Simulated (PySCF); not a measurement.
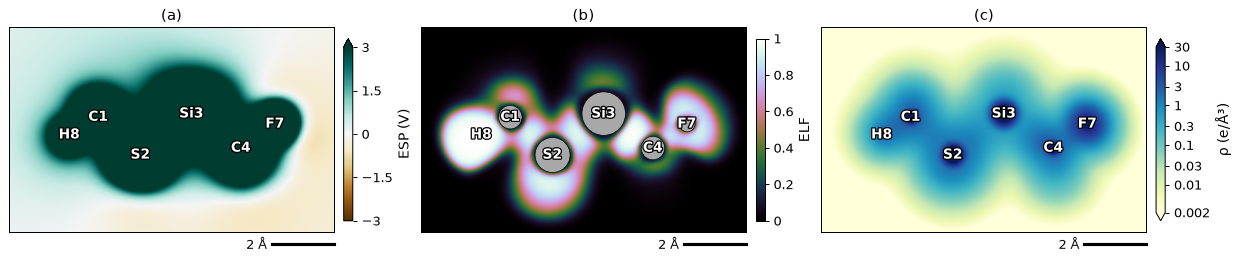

Figure. C$_{2}$H$_{5}$F$_{3}$SSi (SMILES CS[SiH2]C(F)(F)F). (a) electrostatic potential; (b) electron localisation function; (c) electron density on the plane of atoms S2, Si3 and C4. Grey discs cover the atomic cores in the ELF map.

Geometry: GFN2-xTB.

Level of theory: CAM-B3LYP/def2-SVPD, SCF density, gas phase in PySCF.

```xyz
12

C     2.4252   -0.1298   -0.1435
S     0.7820   -0.7253   -0.6681
Si   -0.4206    0.3354    0.7140
C    -2.2443   -0.1890    0.3466
F    -2.4677   -1.5070    0.4852
F    -2.6661    0.1461   -0.8848
F    -3.0850    0.4237    1.2072
H     3.1506   -0.6306   -0.7749
H     2.4880    0.9433   -0.2841
H     2.5957   -0.3895    0.8951
H    -0.3840    1.7793    0.5146
H    -0.1725   -0.0574    2.0961
```

Question: Interpret the plot.

Answer: Atoms in the plane: C, S, Si, F and H. C–F (1.35 Å): ρ is about 2.3 e/Å³ halfway, with its minimum of 1.8 e/Å³ about 0.5 Å from C; the ELF peaks at about 0.85 between the atoms; a polar covalent bond. C–S (1.82 Å): ρ is about 1.2 e/Å³ halfway; the ELF peaks at about 0.95 between the atoms, as expected for localised, covalent bonding. C–Si (1.93 Å): ρ at the midpoint is about 0.96 e/Å³; the ELF peaks at about 1 between the atoms; a shared electron pair. Si–S (2.12 Å): ρ is about 0.87 e/Å³ halfway; the ELF peaks at about 0.95 between the atoms; a covalent bond. C–H (1.08 Å): ρ is about 2 e/Å³ halfway; the ELF climbs to about 1 towards the hydrogen, as it does in any bond to H; an ordinary covalent bond to hydrogen. The ELF also peaks beside S2 and F7, away from the bonds: lone-pair regions. Outside the dense part of the molecule the potential is most negative (−0.7 V) near F7.

Timing: the TDDFT CAM-B3LYP/def2-SVPD run behind this (12 atoms in its input) needed 71 s of wall time on one thread of Arm Neoverse N1, with a peak memory of 0.89 GiB. The host was shared with other jobs, which can slow a run.
